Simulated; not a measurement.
## SnF4 (charge +1): geometry relaxation

SnF4, charge +1, multiplicity 2, computed with B3LYP/def2-SVP, UKS, core potentials def2-SVP.

The geometry comes from this level: PBE0-D4/def2-TZVP.

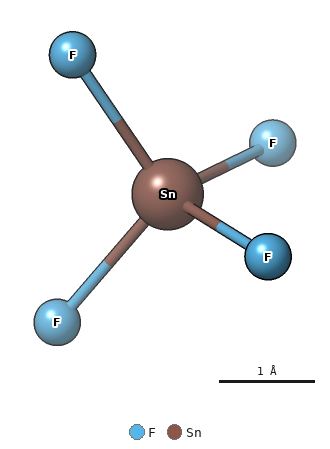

Fig. 1: The input geometry (ball-and-stick view, seen at a tilt). Sticks mark near contacts. Bond lengths as drawn: F–Sn 1.88 Å.

### Input
```yaml
crystal:
  periodic: [false, false, false]
  atoms:
    - symbol: F
      position_ang: [0.130300, -0.871400, 1.656700]
    - symbol: Sn
      position_ang: [0.009900, -0.014700, -0.008300]
    - symbol: F
      position_ang: [-1.285400, 1.340000, 0.078100]
    - symbol: F
      position_ang: [-0.477600, -1.263800, -1.320800]
    - symbol: F
      position_ang: [1.672500, 0.736200, -0.447200]
basis:
  gaussian:
    orbitals: def2-SVP
total_charge: 1
magnetization:
  spin_polarized: true
  initial_magnetization: 1
hamiltonian:
  xc: {name: B3LYP}
relax: {}
```

Machine: 1 thread of Arm Neoverse V2, 24 GiB of memory available, shared host.

Launch command:
```bash
dft run job.yaml --threads 1 --pin off --max-ram 3480MiB --events-out events.jsonl --progress --plain --runs-dir runs
```

### Log
```
The last accepted step is kept in runs//last_step.txt (removed where the run ends without a failure and the disk answers)
Functional definition: B3LYP
  name "B3LYP"
  parameter a0 = 0.2
  parameter ax = 0.72
  parameter ac = 0.81
  exchange = (1 - a0 - ax)*slater_x + ax*b88_x + a0*exact_x
  correlation = (1 - ac)*vwn_rpa_c + ac*lyp_c
933 factors; integrals over basis functions are off by at most 1.1e-4 eV
mean field evaluation 1: about -16667.6598 eV, gradient 6.0e1 eV
mean field evaluation 2: about -16622.9542 eV, gradient 1.3e2 eV
mean field evaluation 4: about -16676.5454 eV, gradient 2.7e1 eV
mean field evaluation 8: about -16679.6100 eV, gradient 9.5e-1 eV
mean field evaluation 16: about -16679.6506 eV, gradient 4.2e-2 eV
mean field evaluation 32: about -16679.6514 eV, gradient 1.6e-2 eV
mean field evaluation 64: about -16679.6461 eV, gradient 9.3e-1 eV
mean field evaluation 96: about -16679.6428 eV, gradient 2.1e-1 eV
mean field evaluation 128: about -16679.6376 eV, gradient 9.0e-2 eV
mean field evaluation 160: about -16679.6153 eV, gradient 3.9e-1 eV
mean field -16679.65146640 eV, -612.9658855164 hartree, gradient 6.7e-8 eV, S^2 0.755474; 16 other end points of the search recorded, 0 dependent functions left out
the calculation of the forces begins
reference -16679.65167510 eV, -612.9658931859 hartree; 29, 28 occupied and 53, 54 virtual orbitals, 933 factors
relax step   1: F+E_penalty+E_count = -16679.65146640 eV  Δ(F+E_penalty+E_count) = +0.000e0 eV  max|allowed force component| = 1.662e0 eV/Å  Δτ_max = 0.0000 Å  (973 SCF iters, accepted)
these checks for a lower state are left out or cut short: starts, cluster_reference, orbital_swaps, neighbouring_geometries, increment
933 factors; integrals over basis functions are off by at most 1.2e-4 eV
mean field -16679.87135707 eV, -612.9739663493 hartree, gradient 1.2e-7 eV, S^2 0.755727; 1 other end points of the search recorded, 0 dependent functions left out
[... from here on the field's lines of each further geometry are left out, up to the last ...]
relax step   2: F+E_penalty+E_count = -16679.87135707 eV  Δ(F+E_penalty+E_count) = -2.199e-1 eV  max|allowed force component| = 1.694e-1 eV/Å  Δτ_max = 0.0602 Å  (237 SCF iters, accepted)
relax step   3: F+E_penalty+E_count = -16679.87637535 eV  Δ(F+E_penalty+E_count) = -5.018e-3 eV  max|allowed force component| = 2.840e-2 eV/Å  Δτ_max = 0.0216 Å  (185 SCF iters, accepted)
relax step   4: F+E_penalty+E_count = -16679.87850346 eV  Δ(F+E_penalty+E_count) = -2.128e-3 eV  max|allowed force component| = 3.911e-2 eV/Å  Δτ_max = 0.0287 Å  (333 SCF iters, accepted)
relax step   5: F+E_penalty+E_count = -16679.87922836 eV  Δ(F+E_penalty+E_count) = -7.249e-4 eV  max|allowed force component| = 1.691e-2 eV/Å  Δτ_max = 0.0223 Å  (346 SCF iters, accepted)
relax step   6: F+E_penalty+E_count = -16679.87930146 eV  Δ(F+E_penalty+E_count) = -7.309e-5 eV  max|allowed force component| = 4.820e-2 eV/Å  Δτ_max = 0.0049 Å  (335 SCF iters, accepted)
relax step   7: F+E_penalty+E_count = -16679.91871737 eV  Δ(F+E_penalty+E_count) = -3.942e-2 eV  max|allowed force component| = 1.306e0 eV/Å  Δτ_max = 0.1955 Å  (158 SCF iters, accepted)
relax step   8: F+E_penalty+E_count = -16680.03360585 eV  Δ(F+E_penalty+E_count) = -1.149e-1 eV  max|allowed force component| = 2.078e0 eV/Å  Δτ_max = 0.1987 Å  (104 SCF iters, accepted)
relax step   9: F+E_penalty+E_count = -16680.31747615 eV  Δ(F+E_penalty+E_count) = -2.839e-1 eV  max|allowed force component| = 1.452e0 eV/Å  Δτ_max = 0.1952 Å  (61 SCF iters, accepted)
relax step  10: F+E_penalty+E_count = -16680.47284068 eV  Δ(F+E_penalty+E_count) = -1.554e-1 eV  max|allowed force component| = 4.640e-1 eV/Å  Δτ_max = 0.1960 Å  (43 SCF iters, accepted)
relax step  11: F+E_penalty+E_count = -16680.54952061 eV  Δ(F+E_penalty+E_count) = -7.668e-2 eV  max|allowed force component| = 3.609e-1 eV/Å  Δτ_max = 0.1118 Å  (45 SCF iters, accepted)
relax step  12: F+E_penalty+E_count = -16680.56553256 eV  Δ(F+E_penalty+E_count) = -1.601e-2 eV  max|allowed force component| = 3.113e-1 eV/Å  Δτ_max = 0.1383 Å  (44 SCF iters, accepted)
relax step  13: F+E_penalty+E_count = -16680.56089856 eV  Δ(F+E_penalty+E_count) = +4.634e-3 eV  max|allowed force component| = 3.559e-1 eV/Å  Δτ_max = 0.1023 Å  (43 SCF iters, rejected (line search))
relax step  14: F+E_penalty+E_count = -16680.57193871 eV  Δ(F+E_penalty+E_count) = -6.406e-3 eV  max|allowed force component| = 4.848e-2 eV/Å  Δτ_max = 0.0385 Å  (43 SCF iters, accepted)
the calculation of the forces begins
reference -16680.57248004 eV, -612.9997321433 hartree; 29, 28 occupied and 53, 54 virtual orbitals, 935 factors
relax step  15: F+E_penalty+E_count = -16680.57227969 eV  Δ(F+E_penalty+E_count) = -3.410e-4 eV  max|allowed force component| = 2.818e-3 eV/Å  Δτ_max = 0.0097 Å  (38 SCF iters, accepted)
```

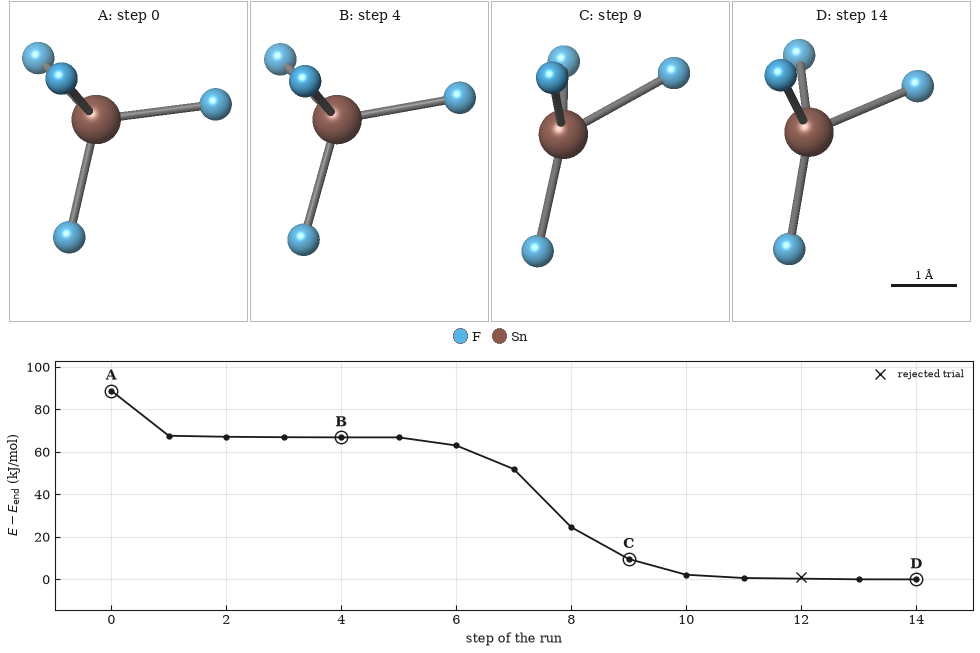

Fig. 2: Frames of the relaxation (ball-and-stick view, seen at a tilt) above the curves, on which the letters mark them (the first geometry is step 0 here and step 1 in the log).

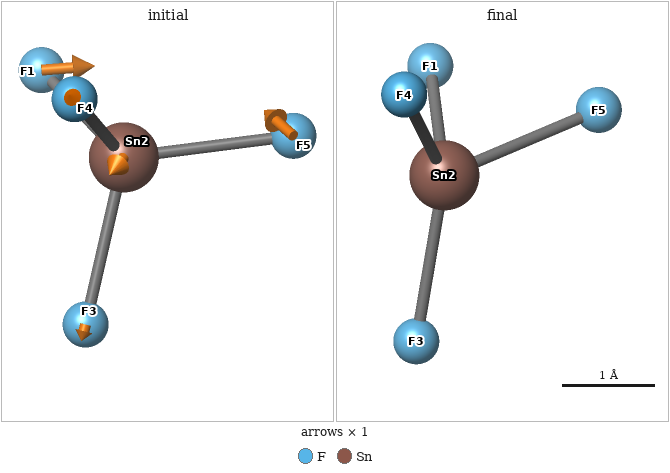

Fig. 3: Before (left) and after (right) the relaxation, at one scale (ball-and-stick view, seen at a tilt). The orange arrows give the displacements, at true length. The energy falls by 88.8 kJ/mol in 14 geometry steps. The largest force component goes from 1.7 to 0.0028 eV/Å. The line search rejected the trial step at point 12 (counted from 0) and went back. The largest moves after the best rigid fit, 0.59 Å, are those of F1 and F5. Largest moves by element: F 0.59 Å, Sn 0.36 Å. Among the contacts that change: F1–Sn2 1.876 → 2.020 Å. Among the angles that change: F1–Sn2–F5 109.5° → 61.0°, F3–Sn2–F4 109.5° → 126.5°, F1–Sn2–F3 109.5° → 112.8°. (Atoms are counted from 1 in the order of the input.)

```
935 factors; integrals over basis functions are off by at most 1.2e-4 eV
mean field -16680.57227969 eV, -612.9997247805 hartree, gradient 9.8e-6 eV, S^2 0.756919; 3 other end points of the search recorded, 0 dependent functions left out
the calculation of the forces begins
reference -16680.57248004 eV, -612.9997321433 hartree; 29, 28 occupied and 53, 54 virtual orbitals, 935 factors
Total energy: -16680.57248004 eV, -612.9997321433 hartree
Atom 0 at     0.636259    -0.679648     1.450573 Å, force     0.000086    -0.001048     0.000362 eV/Å
Atom 1 at    -0.283484     0.006435    -0.211473 Å, force    -0.002818     0.000781    -0.001821 eV/Å
Atom 2 at    -1.452244     1.435786     0.140424 Å, force     0.000241    -0.000380     0.000067 eV/Å
Atom 3 at    -0.504327    -1.320045    -1.524743 Å, force     0.001227     0.000681     0.001825 eV/Å
Atom 4 at     1.653496     0.483771     0.103719 Å, force     0.001264    -0.000035    -0.000433 eV/Å
Dipole moment:    -0.091206     0.005983    -0.063459 e Å
```

### Trajectory as extended XYZ (Å, eV, eV/Å), 15 frames, from step=1 to step=15
```
5
Properties=species:S:1:pos:R:3:forces:R:3 step=1 energy=-16679.65147
F     0.1303   -0.8714    1.6567    0.1353  -0.7816   1.6618
Sn    0.0099   -0.0147   -0.0083   -0.0002   0.0005   0.0002
F    -1.2854    1.3400    0.0781   -1.3173   1.2829   0.1004
F    -0.4776   -1.2638   -1.3208   -0.4765  -1.1768  -1.3343
F     1.6725    0.7362   -0.4472    1.6586   0.6750  -0.4280
5
Properties=species:S:1:pos:R:3:forces:R:3 step=2 energy=-16679.87136
F     0.1397   -0.8767    1.7159    0.0219  -0.0408   0.1694
Sn    0.0099   -0.0147   -0.0083   -0.0011   0.0004   0.0000
F    -1.3398    1.3644    0.0860   -0.1468   0.0936   0.0177
F    -0.4915   -1.2842   -1.3757   -0.0431  -0.0827  -0.1487
F     1.7314    0.7374   -0.4594    0.1690   0.0295  -0.0384
5
Properties=species:S:1:pos:R:3:forces:R:3 step=3 energy=-16679.87637
F     0.1454   -0.8619    1.7305    0.0066   0.0279   0.0034
Sn    0.0098   -0.0147   -0.0083   -0.0020   0.0005   0.0000
F    -1.3587    1.3552    0.0911   -0.0118  -0.0259   0.0058
F    -0.4927   -1.2738   -1.3946    0.0033   0.0259  -0.0123
F     1.7458    0.7214   -0.4602    0.0038  -0.0284   0.0031
5
Properties=species:S:1:pos:R:3:forces:R:3 step=4 energy=-16679.87850
F     0.1529   -0.8372    1.7430    0.0005   0.0281  -0.0326
Sn    0.0096   -0.0146   -0.0083   -0.0054   0.0012  -0.0001
F    -1.3789    1.3362    0.0977    0.0238  -0.0391   0.0003
F    -0.4919   -1.2534   -1.4147    0.0118   0.0357   0.0225
F     1.7580    0.6954   -0.4592   -0.0308  -0.0258   0.0098
5
Properties=species:S:1:pos:R:3:forces:R:3 step=5 energy=-16679.87923
F     0.1589   -0.8174    1.7502    0.0010   0.0066  -0.0119
Sn    0.0088   -0.0145   -0.0083   -0.0169   0.0034  -0.0001
F    -1.3926    1.3204    0.1026    0.0160  -0.0159  -0.0009
F    -0.4904   -1.2366   -1.4284    0.0058   0.0107   0.0107
F     1.7650    0.6743   -0.4576   -0.0059  -0.0048   0.0022
5
Properties=species:S:1:pos:R:3:forces:R:3 step=6 energy=-16679.87930
F     0.1615   -0.8141    1.7506    0.0048  -0.0022   0.0023
Sn    0.0067   -0.0140   -0.0083   -0.0482   0.0094  -0.0003
F    -1.3949    1.3190    0.1036    0.0184  -0.0137  -0.0011
F    -0.4885   -1.2341   -1.4306    0.0055   0.0013   0.0029
F     1.7650    0.6695   -0.4567    0.0196   0.0052  -0.0038
5
Properties=species:S:1:pos:R:3:forces:R:3 step=7 energy=-16679.91872
F     0.2711   -0.6919    1.7599    0.2619  -0.2277   0.3025
Sn   -0.0925    0.0053   -0.0090   -1.3064   0.2992  -0.0818
F    -1.4820    1.2827    0.1392    0.1658  -0.0073  -0.0190
F    -0.4064   -1.1485   -1.5172    0.1102  -0.2112  -0.1142
F     1.7596    0.4787   -0.4144    0.7685   0.1470  -0.0875
5
Properties=species:S:1:pos:R:3:forces:R:3 step=8 energy=-16680.03361
F     0.4339   -0.6091    1.7366    0.0734   0.2655  -0.7171
Sn   -0.2629    0.0298   -0.0123    0.5441  -2.0778  -1.1066
F    -1.5633    1.3215    0.1679   -0.8364   0.9952   0.2113
F    -0.2850   -1.1121   -1.5903   -0.1466   0.6855   1.1660
F     1.7270    0.2961   -0.3434    0.3656   0.1315   0.4463
5
Properties=species:S:1:pos:R:3:forces:R:3 step=9 energy=-16680.31748
F     0.5748   -0.5473    1.6226   -0.1138   0.3280  -1.0132
Sn   -0.3546    0.0125   -0.0787    1.3504  -1.4525  -0.7577
F    -1.5998    1.3658    0.1890   -0.4235   0.5181   0.1639
F    -0.3018   -1.1441   -1.6178   -0.3114   0.5841   0.9812
F     1.7311    0.2393   -0.1566   -0.5018   0.0222   0.6259
5
Properties=species:S:1:pos:R:3:forces:R:3 step=10 energy=-16680.47284
F     0.6582   -0.5246    1.4817   -0.4075  -0.2843   0.3761
Sn   -0.3519    0.0059   -0.1590    0.4640   0.1653  -0.0682
F    -1.5869    1.3962    0.1978    0.2945  -0.2996  -0.0776
F    -0.3809   -1.2128   -1.5990   -0.1648   0.0801   0.1736
F     1.7111    0.2616    0.0371   -0.1863   0.3385  -0.4040
5
Properties=species:S:1:pos:R:3:forces:R:3 step=11 energy=-16680.54952
F     0.6064   -0.5953    1.4876    0.0762  -0.0297   0.0139
Sn   -0.2925    0.0263   -0.1933    0.1140  -0.2997  -0.3609
F    -1.5251    1.3981    0.1844    0.1034  -0.0204  -0.0419
F    -0.4506   -1.2760   -1.5627   -0.0017   0.3256   0.3436
F     1.7116    0.3732    0.0425   -0.2918   0.0242   0.0453
5
Properties=species:S:1:pos:R:3:forces:R:3 step=12 energy=-16680.56553
F     0.6171   -0.6485    1.4612    0.0746  -0.0639   0.0669
Sn   -0.2547    0.0034   -0.2396   -0.2528   0.3113   0.1844
F    -1.4494    1.4070    0.1599    0.1249  -0.1037  -0.0790
F    -0.5313   -1.3189   -1.5368    0.0279  -0.1409  -0.1492
F     1.6679    0.4833    0.1139    0.0254  -0.0027  -0.0231
5
Properties=species:S:1:pos:R:3:forces:R:3 step=13 energy=-16680.56090 accepted=F
F     0.6395   -0.6792    1.4521   -0.0306   0.0139  -0.0368
Sn   -0.3290   -0.0266   -0.1759    0.3559   0.0936  -0.0044
F    -1.4324    1.4586    0.1394   -0.0960   0.0151   0.0311
F    -0.4679   -1.3116   -1.5376   -0.0724  -0.0640  -0.0134
F     1.6396    0.4851    0.0804   -0.1569  -0.0587   0.0236
5
Properties=species:S:1:pos:R:3:forces:R:3 step=14 energy=-16680.57194
F     0.6341   -0.6743    1.4552    0.0108  -0.0036  -0.0102
Sn   -0.2819   -0.0002   -0.2125   -0.0220  -0.0005  -0.0335
F    -1.4450    1.4338    0.1424    0.0045  -0.0157  -0.0077
F    -0.5105   -1.3219   -1.5320    0.0168   0.0375   0.0485
F     1.6531    0.4890    0.1054   -0.0100  -0.0177   0.0029
5
Properties=species:S:1:pos:R:3:forces:R:3 step=15 energy=-16680.57228
F     0.6363   -0.6796    1.4506    0.0001  -0.0010   0.0004
Sn   -0.2835    0.0064   -0.2115   -0.0028   0.0008  -0.0018
F    -1.4522    1.4358    0.1404    0.0002  -0.0004   0.0001
F    -0.5043   -1.3200   -1.5247    0.0012   0.0007   0.0018
F     1.6535    0.4838    0.1037    0.0013   0.0000  -0.0004
```

### Summary

```tsv
quantity	value
outcome	converged
total energy	−612.999732 hartree
basis functions	82
largest force	0.003 eV/Å
⟨S²⟩	0.757
SCF solution under orbital rotations	stable
wall time	4.5 min
peak memory	0.28 GiB
```
